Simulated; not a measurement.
## Run report: B, geometry relaxation (part 1 of 2)

- system: B (P6₃/mmc, 4 atoms in the cell)
- method: DFT, PBE, plane waves, PAW

The structure was built on a prototype by a generator; it need not be a known phase. The run did not end well. Figures and captions count atoms from 1; the log counts them from 0 in places.

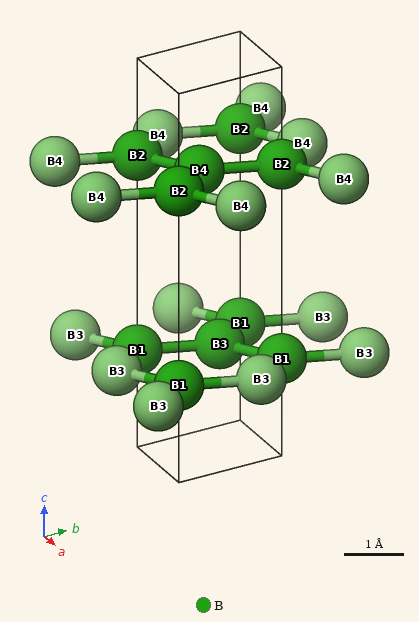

The input geometry (ball-and-stick view of the cell of the calculation, seen slightly off an axis; neighbours outside the cell are drawn fainter; atoms are numbered from 1 in the order of the input). Near neighbours in the crystal (not all of them lie inside the picture): B has 3 B at 1.48 Å.

Input:
```yaml
crystal:
  lattice:
    - [2.554995093, 0.0, 0.0]
    - [-1.2774975465, 2.2126906571, 0.0]
    - [0.0, 0.0, 6.8984867512]
  atoms:
    - { symbol: B, position: [0.0, 0.0, 0.25] }
    - { symbol: B, position: [0.0, 0.0, 0.75] }
    - { symbol: B, position: [0.3333333333, 0.6666666667, 0.25] }
    - { symbol: B, position: [0.6666666667, 0.3333333333, 0.75] }
  symmetry: { detect: false }
kpoints:
  mp_grid: { grid: [15, 15, 5] }
scf:
  occupations: { method: fermi_dirac, width: 0.3 }
hamiltonian:
  xc: pbe
  pseudopotentials: { kind: paw }
output:
  forces: true
  stress: true
relax:
  f_tol: 0.005
  max_steps: 40
  cell: {}
```

Command:
```bash
dft run input.yaml --threads 1 --pin off --max-ram 3072MiB --backend cpu --events-out ev --progress --plain --runs-dir out
```

What the program printed:
```
The last accepted step is kept in [file] (removed where the run ends without a failure and the disk answers)
band count auto-derived: 11 (N_el = 12.0; filled up to band 6; 10 by the electrons, moments and atoms)
the start keeps a symmetry that the run doesn't impose, so 4 atoms are moved at random by 1.00e-2 Å, to let the relaxation leave a saddle point. relax.escape_saddle: false keeps them in place
Engine: dft, aarch64-unknown-linux-gnu
Pseudopotentials: kind: paw
Pseudopotential: B, paw, valence charge 3, recommended cutoff 420 eV (normal), B.paw
Functional definition: PBE
  parameter kappa = 0.804
  parameter beta = 0.06672455060314922
  exchange = pbe_x(kappa = kappa, mu = beta*pi^2/3)
  correlation = pbe_c(beta = beta)
Crystal: 4 atoms, lattice volume = 39.000 Å³
Basis set: ecut = 420 eV, 797 PW (Γ), exchange–correlation on 36×36×96 points (8 copies of the dense FFT grid, shifted against one another)
Bands: 11, of which v1, the nominal top of the filled ones, is band 6 counted from 1 (5 counted from 0)
Symmetry: 1 space group operations
k-points: 563 of 1125 (time reversal used)
Non-local potential: B, projectors of the file, l = 0: 2, l = 1: 2, l = 2: 1
PAW form: soft (Blöchl's): semilocal exchange-correlation on the pseudo side does not see the compensation charge
PAW one-centre angular grid: B, 110 points (default); XC on 64 Gauss nodes
Initial density: superposition of atomic densities (neutral atoms: chi_scale 0, normalization atom), corrected by the library's trained network
Initial wavefunctions: pseudopotential atomic-orbital guess
Functional: x = pbe(κ = 0.804, μ = 0.2195149727645171), c = pbe(β = 0.06672455060314922)
SCF iter   1: F=—  HF=-615.706720 eV  |F-HF|=—  |Δ(HF+E_count)|=         —  Δρ=7.64e-3  dr2=1.89e-2  ethr=1.77e-3  ⟨swp⟩=5.3  Hψ=39184  notcnv=0
preconditioner: auto → none  [metal: Δε(μ)=0.006 eV  Ē_g=10.725 eV  σ=0.300 eV  W_gap=0.01  n_scr=4 (ndim 8)  ℏωp=20.6 eV  f_vac=0.000  D(μ)=1.73/eV (n_scr^D=6)  sad-step TF]
SCF iter   2: F=—  HF=-615.705444 eV  |F-HF|=—  |Δ(HF+E_count)|=   1.28e-3  Δρ=4.23e-3  dr2=6.77e-3  ethr=1.57e-4  ⟨swp⟩=1.0  Hψ=10697  notcnv=0
SCF iter   3: F=—  HF=-615.704281 eV  |F-HF|=—  |Δ(HF+E_count)|=   1.16e-3  Δρ=4.14e-4  dr2=3.38e-5  ethr=5.64e-5  ⟨swp⟩=2.6  Hψ=9496  notcnv=0
SCF iter   4: F=—  HF=-615.704295 eV  |F-HF|=—  |Δ(HF+E_count)|=   1.39e-5  Δρ=4.93e-5  dr2=2.39e-6  ethr=2.82e-7  ⟨swp⟩=2.0  Hψ=8438  notcnv=0
SCF iter   5: F=—  HF=-615.704295 eV  |F-HF|=—  |Δ(HF+E_count)|=   4.32e-7  Δρ=4.51e-5  dr2=4.14e-6  ethr=1.99e-8  ⟨swp⟩=2.5  Hψ=10336  notcnv=0
SCF iter   6: F=-615.704294 eV  HF=-615.704295 eV  |F-HF|=6.30e-8  |Δ(HF+E_count)|=   8.97e-7  Δρ=7.33e-6  dr2=7.62e-8  ethr=8.33e-10  ⟨swp⟩=3.2  Hψ=24289  notcnv=0
SCF 1 converged in 6 iterations: F = -615.704294 eV  dr2 = 7.62e-8
  greatest PAW one-centre occupation: 0.679 electrons in one spin orbital (limit 2), on the B atom at site 2 (counted from 0), in its partial waves of l = 0
relax step   1: F+E_penalty+E_count = -615.70429447 eV  Δ(F+E_penalty+E_count) = +0.000e0 eV  max|allowed force component| = 6.731e-1 eV/Å  Δτ_max = 0.0000 Å  P = +70.681 GPa  Ω = 39.000 Å³  (6 SCF iters, dr2 threshold 1.00e-7 eV, accepted)
Crystal: 4 atoms, lattice volume = 42.782 Å³
Basis set: ecut = 420 eV, 869 PW (Γ), exchange–correlation on 36×36×96 points (8 copies of the dense FFT grid, shifted against one another)
Initial density: handed on by an earlier stage of this run
Initial wavefunctions: those handed on with the density
iter 1 solved again at ethr=1.96e-3 eV; its pass at ethr=3.10e-3 eV (dr2=2.35e-1 eV) is discarded
SCF iter   1: F=—  HF=-617.682805 eV  |F-HF|=—  |Δ(HF+E_count)|=         —  Δρ=1.96e-2  dr2=2.33e-1  ethr=1.96e-3  ⟨swp⟩=1.0  Hψ=47993  notcnv=0
preconditioner: auto → none  [metal: Δε(μ)=0.007 eV  Ē_g=10.107 eV  σ=0.300 eV  W_gap=0.01  n_scr=4 (ndim 8)  ℏωp=19.7 eV  f_vac=0.000  D(μ)=1.87/eV (n_scr^D=12)]
SCF iter   2: F=—  HF=-617.606359 eV  |F-HF|=—  |Δ(HF+E_count)|=   7.64e-2  Δρ=5.71e-3  dr2=1.93e-2  ethr=1.94e-3  ⟨swp⟩=1.9  Hψ=8896  notcnv=0
SCF iter   3: F=—  HF=-617.601191 eV  |F-HF|=—  |Δ(HF+E_count)|=   5.17e-3  Δρ=1.26e-3  dr2=3.96e-4  ethr=1.61e-4  ⟨swp⟩=2.0  Hψ=10982  notcnv=0
SCF iter   4: F=—  HF=-617.601403 eV  |F-HF|=—  |Δ(HF+E_count)|=   2.12e-4  Δρ=7.81e-5  dr2=4.92e-6  ethr=3.30e-6  ⟨swp⟩=2.5  Hψ=10505  notcnv=0
SCF iter   5: F=—  HF=-617.601407 eV  |F-HF|=—  |Δ(HF+E_count)|=   4.38e-6  Δρ=8.89e-5  dr2=1.77e-5  ethr=4.10e-8  ⟨swp⟩=2.2  Hψ=9976  notcnv=0
SCF iter   6: F=-617.601403 eV  HF=-617.601403 eV  |F-HF|=1.14e-8  |Δ(HF+E_count)|=   3.99e-6  Δρ=7.53e-6  dr2=3.61e-8  ethr=3.33e-9  ⟨swp⟩=2.8  Hψ=24289  notcnv=0
SCF 2 converged in 6 iterations: F = -617.601403 eV  dr2 = 3.61e-8
  greatest PAW one-centre occupation: 0.645 electrons in one spin orbital (limit 2), on the B atom at site 2 (counted from 0), in its partial waves of l = 0
relax step   2: F+E_penalty+E_count = -617.60140342 eV  Δ(F+E_penalty+E_count) = -1.897e0 eV  max|allowed force component| = 2.777e-1 eV/Å  Δτ_max = 0.0021 Å  P = +38.629 GPa  Ω = 42.782 Å³  energy of the carried Pulay correction = -4.859e-3 eV  (6 SCF iters, dr2 threshold 4.00e-7 eV, accepted)
Crystal: 4 atoms, lattice volume = 46.480 Å³
Basis set: ecut = 420 eV, 911 PW (Γ), exchange–correlation on 36×36×96 points (8 copies of the dense FFT grid, shifted against one another)
iter 1 solved again at ethr=1.34e-3 eV; its pass at ethr=3.10e-3 eV (dr2=1.61e-1 eV) is discarded
SCF iter   1: F=—  HF=-618.658315 eV  |F-HF|=—  |Δ(HF+E_count)|=         —  Δρ=1.58e-2  dr2=1.60e-1  ethr=1.34e-3  ⟨swp⟩=1.0  Hψ=48203  notcnv=0
preconditioner: auto → none  [metal: Δε(μ)=0.016 eV  Ē_g=9.640 eV  σ=0.300 eV  W_gap=0.01  n_scr=4 (ndim 8)  ℏωp=18.9 eV  f_vac=0.000  D(μ)=1.97/eV (n_scr^D=24)]
SCF iter   2: F=—  HF=-618.605907 eV  |F-HF|=—  |Δ(HF+E_count)|=   5.24e-2  Δρ=4.55e-3  dr2=1.26e-2  ethr=1.33e-3  ⟨swp⟩=2.0  Hψ=9063  notcnv=0
SCF iter   3: F=—  HF=-618.602590 eV  |F-HF|=—  |Δ(HF+E_count)|=   3.32e-3  Δρ=9.58e-4  dr2=2.42e-4  ethr=1.05e-4  ⟨swp⟩=2.1  Hψ=10860  notcnv=0
SCF iter   4: F=—  HF=-618.602731 eV  |F-HF|=—  |Δ(HF+E_count)|=   1.41e-4  Δρ=6.39e-5  dr2=3.04e-6  ethr=2.02e-6  ⟨swp⟩=2.6  Hψ=10640  notcnv=0
SCF iter   5: F=—  HF=-618.602733 eV  |F-HF|=—  |Δ(HF+E_count)|=   2.75e-6  Δρ=6.41e-5  dr2=9.93e-6  ethr=2.53e-8  ⟨swp⟩=2.3  Hψ=10077  notcnv=0
SCF iter   6: F=-618.602731 eV  HF=-618.602731 eV  |F-HF|=1.24e-8  |Δ(HF+E_count)|=   2.26e-6  Δρ=6.18e-6  dr2=2.77e-8  ethr=3.33e-9  ⟨swp⟩=2.9  Hψ=23795  notcnv=0
SCF 3 converged in 6 iterations: F = -618.602731 eV  dr2 = 2.77e-8
  greatest PAW one-centre occupation: 0.615 electrons in one spin orbital (limit 2), on the B atom at site 2 (counted from 0), in its partial waves of l = 0
relax step   3: F+E_penalty+E_count = -618.60273108 eV  Δ(F+E_penalty+E_count) = -1.001e0 eV  max|allowed force component| = 7.192e-2 eV/Å  Δτ_max = 0.0021 Å  P = +15.927 GPa  Ω = 46.480 Å³  energy of the carried Pulay correction = -9.197e-3 eV  (6 SCF iters, dr2 threshold 4.00e-7 eV, accepted)
Crystal: 4 atoms, lattice volume = 47.271 Å³
Basis set: ecut = 420 eV, 921 PW (Γ), exchange–correlation on 36×36×96 points (8 copies of the dense FFT grid, shifted against one another)
iter 1 solved again at ethr=1.67e-4 eV; its pass at ethr=3.10e-3 eV (dr2=2.00e-2 eV) is discarded
SCF iter   1: F=—  HF=-618.964603 eV  |F-HF|=—  |Δ(HF+E_count)|=         —  Δρ=7.31e-3  dr2=1.96e-2  ethr=1.67e-4  ⟨swp⟩=1.0  Hψ=50470  notcnv=0
preconditioner: auto → none  [metal: Δε(μ)=0.005 eV  Ē_g=9.375 eV  σ=0.300 eV  W_gap=0.00  n_scr=4 (ndim 8)  ℏωp=18.7 eV  f_vac=0.000  D(μ)=2.00/eV (n_scr^D=22)]
SCF iter   2: F=—  HF=-618.961286 eV  |F-HF|=—  |Δ(HF+E_count)|=   3.32e-3  Δρ=2.91e-3  dr2=2.23e-3  ethr=1.63e-4  ⟨swp⟩=2.0  Hψ=9056  notcnv=0
SCF iter   3: F=—  HF=-618.961943 eV  |F-HF|=—  |Δ(HF+E_count)|=   6.57e-4  Δρ=7.35e-4  dr2=5.24e-4  ethr=1.86e-5  ⟨swp⟩=2.6  Hψ=10171  notcnv=0
SCF iter   4: F=—  HF=-618.961939 eV  |F-HF|=—  |Δ(HF+E_count)|=   4.28e-6  Δρ=4.16e-4  dr2=2.16e-4  ethr=4.37e-6  ⟨swp⟩=2.3  Hψ=8401  notcnv=0
SCF iter   5: F=—  HF=-618.961934 eV  |F-HF|=—  |Δ(HF+E_count)|=   5.21e-6  Δρ=1.82e-4  dr2=3.94e-5  ethr=1.80e-6  ⟨swp⟩=1.0  Hψ=6217  notcnv=0
SCF iter   6: F=—  HF=-618.961930 eV  |F-HF|=—  |Δ(HF+E_count)|=   3.45e-6  Δρ=3.82e-5  dr2=1.61e-6  ethr=3.28e-7  ⟨swp⟩=2.0  Hψ=7503  notcnv=0
SCF iter   7: F=-618.961930 eV  HF=-618.961930 eV  |F-HF|=4.03e-9  |Δ(HF+E_count)|=   5.18e-8  Δρ=4.31e-6  dr2=1.27e-8  ethr=3.33e-9  ⟨swp⟩=4.0  Hψ=19397  notcnv=0
SCF 4 converged in 7 iterations: F = -618.961930 eV  dr2 = 1.27e-8
  greatest PAW one-centre occupation: 0.595 electrons in one spin orbital (limit 2), on the B atom at site 3 (counted from 0), in its partial waves of l = 0
relax step   4: F+E_penalty+E_count = -618.96193005 eV  Δ(F+E_penalty+E_count) = -3.592e-1 eV  max|allowed force component| = 7.187e-2 eV/Å  Δτ_max = 0.0041 Å  P = +3.081 GPa  Ω = 47.271 Å³  energy of the carried Pulay correction = -1.008e-2 eV  (7 SCF iters, dr2 threshold 4.00e-7 eV, accepted)
Crystal: 4 atoms, lattice volume = 45.983 Å³
Basis set: ecut = 420 eV, 913 PW (Γ), exchange–correlation on 36×36×96 points (8 copies of the dense FFT grid, shifted against one another)
iter 1 solved again at ethr=3.18e-5 eV; its pass at ethr=3.10e-3 eV (dr2=3.81e-3 eV) is discarded
SCF iter   1: F=—  HF=-619.092958 eV  |F-HF|=—  |Δ(HF+E_count)|=         —  Δρ=3.80e-3  dr2=4.20e-3  ethr=3.18e-5  ⟨swp⟩=1.7  Hψ=50307  notcnv=0
preconditioner: auto → none  [metal: Δε(μ)=0.000 eV  Ē_g=9.345 eV  σ=0.300 eV  W_gap=0.00  n_scr=4 (ndim 8)  ℏωp=19.0 eV  f_vac=0.000  D(μ)=1.92/eV (n_scr^D=22)]
SCF iter   2: F=—  HF=-619.094516 eV  |F-HF|=—  |Δ(HF+E_count)|=   1.56e-3  Δρ=1.95e-3  dr2=8.66e-4  ethr=3.18e-5  ⟨swp⟩=1.9  Hψ=8874  notcnv=0
SCF iter   3: F=—  HF=-619.095424 eV  |F-HF|=—  |Δ(HF+E_count)|=   9.08e-4  Δρ=5.78e-4  dr2=5.66e-4  ethr=7.22e-6  ⟨swp⟩=2.9  Hψ=11089  notcnv=0
SCF iter   4: F=—  HF=-619.095309 eV  |F-HF|=—  |Δ(HF+E_count)|=   1.15e-4  Δρ=2.02e-4  dr2=1.58e-5  ethr=4.72e-6  ⟨swp⟩=2.1  Hψ=7726  notcnv=0
SCF iter   5: F=—  HF=-619.095334 eV  |F-HF|=—  |Δ(HF+E_count)|=   2.50e-5  Δρ=2.22e-5  dr2=1.44e-7  ethr=1.32e-7  ⟨swp⟩=2.5  Hψ=10382  notcnv=0
SCF iter   6: F=-619.095334 eV  HF=-619.095334 eV  |F-HF|=1.36e-9  |Δ(HF+E_count)|=   1.07e-7  Δρ=2.05e-6  dr2=1.18e-9  ethr=1.20e-9  ⟨swp⟩=2.0  Hψ=22212  notcnv=0
SCF 5 converged in 6 iterations: F = -619.095334 eV  dr2 = 1.18e-9
  greatest PAW one-centre occupation: 0.588 electrons in one spin orbital (limit 2), on the B atom at site 3 (counted from 0), in its partial waves of l = 0
```

The run behind this (4 atoms in its input) was stopped at its time limit after 2.3 min of wall time on one thread of Arm Neoverse V1, with a peak memory of 0.58 GiB. The host was shared, and the program was a development build.
